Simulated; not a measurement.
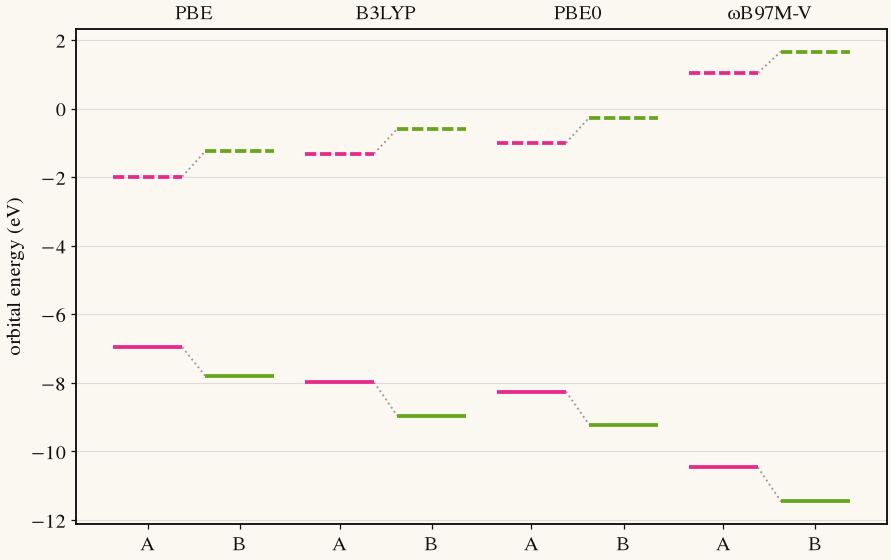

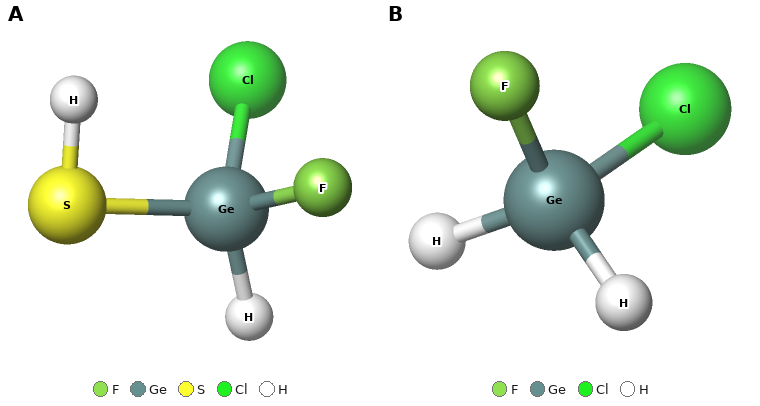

One change: A, GeH₂SClF (SMILES [F][Ge@@H]([SH])[Cl]), becomes B, GeH₂ClF (SMILES [F][GeH2][Cl]). SH on Ge is replaced by H. HOMO (solid) and LUMO (dashed) computed in def2-TZVPP at PBE0-D4/def2-TZVP geometries, both minima by their frequencies, gas phase. Empty levels above zero depend strongly on the basis.

What does the change do to HOMO and LUMO?

PBE: the HOMO falls by 0.84 eV, the LUMO rises by 0.74 eV, and the separation goes from 4.97 to 6.55 eV. B3LYP: the HOMO falls by 0.97 eV, the LUMO rises by 0.72 eV, and the separation goes from 6.67 to 8.36 eV. PBE0: the HOMO falls by 0.96 eV, the LUMO rises by 0.73 eV, and the separation goes from 7.25 to 8.95 eV. ωB97M-V: the HOMO falls by 1.00 eV, the LUMO rises by 0.62 eV, and the separation goes from 11.50 to 13.12 eV.

Do the functionals agree on the effect?

They agree on the direction for both levels; the HOMO shift lies between −1.00 and −0.84 eV and the LUMO shift between 0.62 and 0.74 eV, while the separations themselves differ by up to 6.6 eV between functionals.
